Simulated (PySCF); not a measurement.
**Geometry relaxation of C$_{2}$H$_{6}$O$_{2}$Si**

- system: C$_{2}$H$_{6}$O$_{2}$Si, multiplicity 3, SMILES CO[Si]OC
- method: PBE0-D3(BJ)/def2-SVP geometry optimisation, gas phase (PySCF 2.14.0)

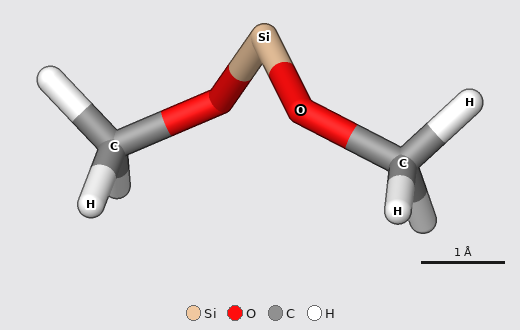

**Figure 1.** The structure as given in the input (stick view, seen at a tilt). Bond lengths as drawn: C–H 1.07 to 1.12 Å, C–O 1.41 Å and O–Si 1.65 to 1.67 Å.

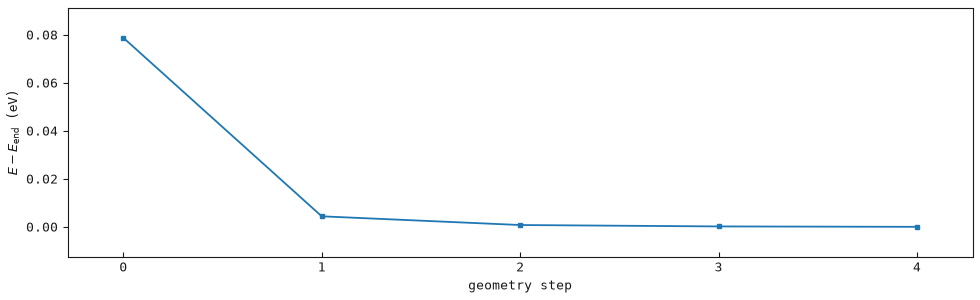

**Figure 2.** Progress of the relaxation, step by step (steps are counted from 0).

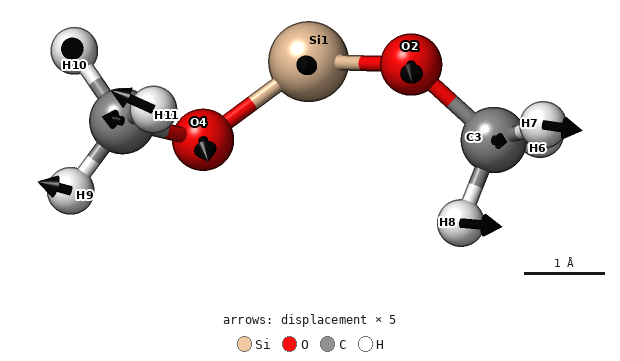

**Figure 3.** The starting structure with the displacements as black arrows, magnified 5 times (ball-and-stick view, seen at a tilt). The two geometries are laid on each other by the best rigid fit. Over 4 geometry steps the energy falls by 0.079 eV. Largest force component: 1.5 eV/Å at the start, 0.011 eV/Å at the end. The atom that moves furthest after the best rigid fit is H11 (0.12 Å). By element the largest moves are H 0.12 Å, O 0.10 Å, Si 0.07 Å, C 0.06 Å. Distances before and after: C3–H7 1.066 → 1.101 Å, Si1–O2 1.649 → 1.675 Å, C5–H11 1.078 → 1.103 Å, C3–H8 1.125 → 1.104 Å. Among the angles that change: H9–C5–H11 111.8° → 108.6°, O4–C5–H9 105.1° → 107.9°, H6–C3–H7 110.3° → 108.3°. (Atoms are counted from 1 in the order of the input.)

The input that produced these results follows, with the program's output.

### The input
```
{"job": {"xc": "PBE0", "basis": "def2-SVP", "d3": "d3bj", "grid": 2, "kind": "geom", "shake": 0.01}, "charge": 0, "multiplicity": 3}
Si    -0.390384    -0.261790     1.177404
O     -1.036866    -1.081067    -0.099876
C     -0.460278    -2.178831    -0.764675
O      0.775209     0.912525     0.919798
C      0.535642     2.226663     0.464427
H     -0.393237    -3.035449    -0.092986
H     -1.071944    -2.413952    -1.604871
H      0.579443    -1.929812    -1.114523
H      1.526134     2.673222     0.352136
H     -0.010292     2.810157     1.232272
H     -0.020740     2.249834    -0.458808
```

The first line tells a small driver script what to run in PySCF; the rest is the geometry in Å.

Launched with:
```bash
OMP_NUM_THREADS=1 python <driver script> task.json out
```

### What the program printed
```
step   0  E = -519.05089558  max force = 0.028365
step   1  E = -519.05362930  max force = 0.005412
step   2  E = -519.05376257  max force = 0.001133
step   3  E = -519.05378408  max force = 0.000438
step   4  E = -519.05379028  max force = 0.000220
optimisation converged
```

### Trajectory as extended XYZ (Å, eV, eV/Å), 5 frames, from step=0 to step=4
```
11
Properties=species:S:1:pos:R:3:forces:R:3 step=0 energy=-14124.09428
Si   -0.3904   -0.2618    1.1774    0.1947   0.3489   0.5987
O    -1.0369   -1.0811   -0.0999   -0.3760  -0.0702  -0.5395
C    -0.4603   -2.1788   -0.7647    1.4586   0.8077   0.7637
O     0.7752    0.9125    0.9198   -0.0762  -0.2389  -0.1613
C     0.5356    2.2267    0.4644    0.2945  -0.1766   1.3401
H    -0.3932   -3.0354   -0.0930    0.0175  -0.4368   0.1260
H    -1.0719   -2.4139   -1.6049   -0.6992  -0.3481  -0.9985
H     0.5794   -1.9298   -1.1145   -0.6119  -0.2313   0.1024
H     1.5261    2.6732    0.3521    0.1350   0.3140  -0.2799
H    -0.0103    2.8102    1.2323    0.0018  -0.0158  -0.1804
H    -0.0207    2.2498   -0.4588   -0.3387   0.0470  -0.7712
11
Properties=species:S:1:pos:R:3:forces:R:3 step=1 energy=-14124.16867
Si   -0.4031   -0.2359    1.1871   -0.0287  -0.0617  -0.1296
O    -1.0326   -1.0484   -0.1420    0.0005   0.1761   0.1719
C    -0.4319   -2.1642   -0.7485   -0.2783  -0.2213  -0.0437
O     0.7871    0.9086    0.9068    0.0326  -0.0537   0.0726
C     0.5434    2.2449    0.5429   -0.0154   0.0512  -0.2642
H    -0.3835   -3.0322   -0.0670    0.0159   0.0411  -0.0012
H    -1.0541   -2.4478   -1.6144    0.0645   0.0068   0.0458
H     0.5815   -1.9445   -1.1045    0.2283   0.0536  -0.0679
H     1.5146    2.7434    0.3940   -0.0114  -0.0314   0.0358
H    -0.0119    2.7942    1.3182   -0.0454   0.0221   0.0779
H    -0.0248    2.3102   -0.4051    0.0374   0.0172   0.1027
11
Properties=species:S:1:pos:R:3:forces:R:3 step=2 energy=-14124.17230
Si   -0.3929   -0.2326    1.1603   -0.0156  -0.0253  -0.0583
O    -1.0254   -1.0460   -0.1630    0.0023   0.0504   0.0431
C    -0.4379   -2.1825   -0.7511    0.0215  -0.0578  -0.0219
O     0.7933    0.9173    0.8857    0.0041  -0.0270   0.0094
C     0.5428    2.2609    0.5474   -0.0089   0.0487  -0.0206
H    -0.4058   -3.0370   -0.0534    0.0097   0.0127   0.0021
H    -1.0515   -2.4728   -1.6184    0.0055   0.0210   0.0118
H     0.5900   -1.9804   -1.1006   -0.0232  -0.0049   0.0074
H     1.5132    2.7607    0.4040   -0.0008  -0.0037   0.0120
H    -0.0049    2.7906    1.3453    0.0019   0.0007  -0.0021
H    -0.0360    2.3501   -0.3886    0.0034  -0.0148   0.0171
11
Properties=species:S:1:pos:R:3:forces:R:3 step=3 energy=-14124.17288
Si   -0.3877   -0.2304    1.1432   -0.0055  -0.0011  -0.0102
O    -1.0190   -1.0454   -0.1777    0.0081   0.0107   0.0067
C    -0.4392   -2.1936   -0.7531    0.0225  -0.0120  -0.0087
O     0.7965    0.9232    0.8754   -0.0014  -0.0082   0.0031
C     0.5427    2.2710    0.5531   -0.0046   0.0139   0.0155
H    -0.4164   -3.0408   -0.0467    0.0009   0.0030   0.0022
H    -1.0523   -2.4839   -1.6198   -0.0043   0.0010  -0.0025
H     0.5916   -2.0039   -1.1005   -0.0197  -0.0012   0.0054
H     1.5120    2.7732    0.4123    0.0014  -0.0003   0.0022
H    -0.0023    2.7910    1.3596    0.0046  -0.0042  -0.0066
H    -0.0410    2.3681   -0.3782   -0.0021  -0.0017  -0.0070
11
Properties=species:S:1:pos:R:3:forces:R:3 step=4 energy=-14124.17305
Si   -0.3867   -0.2289    1.1336   -0.0037   0.0020   0.0068
O    -1.0148   -1.0455   -0.1870    0.0106  -0.0032  -0.0100
C    -0.4393   -2.1998   -0.7558   -0.0001   0.0056   0.0038
O     0.7970    0.9264    0.8716   -0.0044   0.0028  -0.0018
C     0.5425    2.2767    0.5579    0.0018  -0.0048   0.0113
H    -0.4192   -3.0421   -0.0437   -0.0002  -0.0014  -0.0002
H    -1.0541   -2.4924   -1.6205   -0.0030  -0.0035  -0.0014
H     0.5915   -2.0156   -1.1043   -0.0018   0.0016  -0.0011
H     1.5118    2.7798    0.4205    0.0005   0.0008  -0.0007
H    -0.0021    2.7910    1.3679   -0.0002  -0.0012  -0.0015
H    -0.0417    2.3790   -0.3726    0.0005   0.0012  -0.0050
```

### Key numbers

| quantity | value |
| --- | --- |
| outcome | converged |
| total energy | −519.053790 hartree |
| ⟨S²⟩ | 2.003 |
| dipole moment | 0.48 D |
| point group | C2 |
| hardware | 1 CPU thread, shared host |
| wall time | 35 s |
| peak memory | 0.54 GiB |

Hardware: one thread of Intel Xeon Platinum 8488C. The machine was shared with other jobs.
